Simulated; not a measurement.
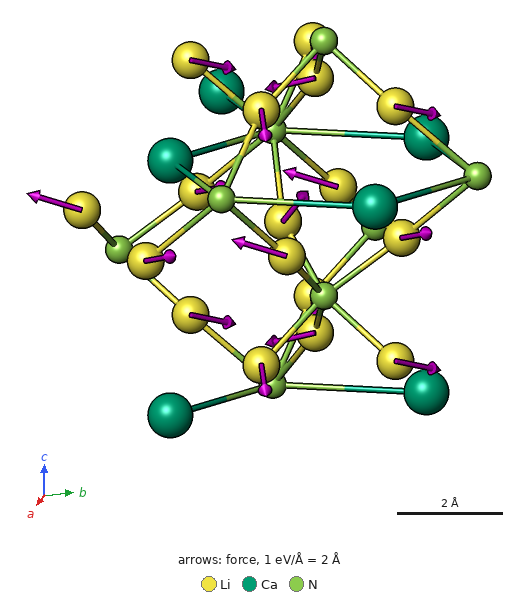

Starting geometry of a crystal of Li₆CaN₂ (a generated structure, set up in P312) (coarse preliminary run) with the computed forces as purple arrows. The picture is a ball-and-stick view of the atoms within 5.0 Å of the atom that moves most (axes of the cell of the calculation), seen from a free direction.

Computed with DFT PBE, scalar-relativistic, plane waves, PAW. Set-up: plane-wave cutoff 420 eV; k-point mesh 6 × 6 × 4; occupations gaussian; smearing width 0.1 eV; no spin polarisation; cell and atoms relaxed; force threshold 0.04 eV/Å; at most 70 steps.

### Is this structure relaxed? If not, where do the atoms go?

It isn't relaxed: the largest force vector, on Li atoms, is 0.56 eV/Å. The final displacements follow the starting forces only in part (cosine between the two patterns 0.78). The largest moves relative to the cell, 0.34 Å, are those of Li atoms. N and Ca stay in place. The volume changes by +11.6 %, with a = b 5.182 → 5.429 Å (+4.8 %), c 5.045 → 5.128 Å (+1.7 %). Near-neighbour distances that change, for instance: Ca–Li 2.659 → 3.020 Å, Ca–Li 3.228 → 3.039 Å, Ca–N 2.992 → 3.135 Å, Li–N 1.872 → 1.971 Å. Bond angles that change, for instance: Li–N–Li 114.9° → 133.2°, Li–N–Li 152.4° → 134.3°, Li–N–Li 153.0° → 135.7°. The space group, which depends on the tolerance, stays P312 (No. 149). The energy falls by 74.8 meV per atom in 3 accepted moves (4 points after the start). Largest force component: 0.52 eV/Å at the start, 0.015 eV/Å at the end. The pressure goes from 4.22 to 0.16 GPa. The SCF was repeated once at an unchanged geometry on a basis and grid sized afresh for the cell, which shifted the energy by 2.4 meV per atom at most.

Cost: the PBE cell relaxation behind this (9 atoms in its input) needed 25 s on one thread of Intel Xeon Platinum 8488C (Sapphire Rapids), with a peak memory of 0.45 GiB. Command: `dft run input.yaml --threads 1 --pin off --max-ram 2560MiB --backend cpu --events-out ev --progress --plain --runs-dir out`. The host was shared, so the time is rough. The program was a development build.
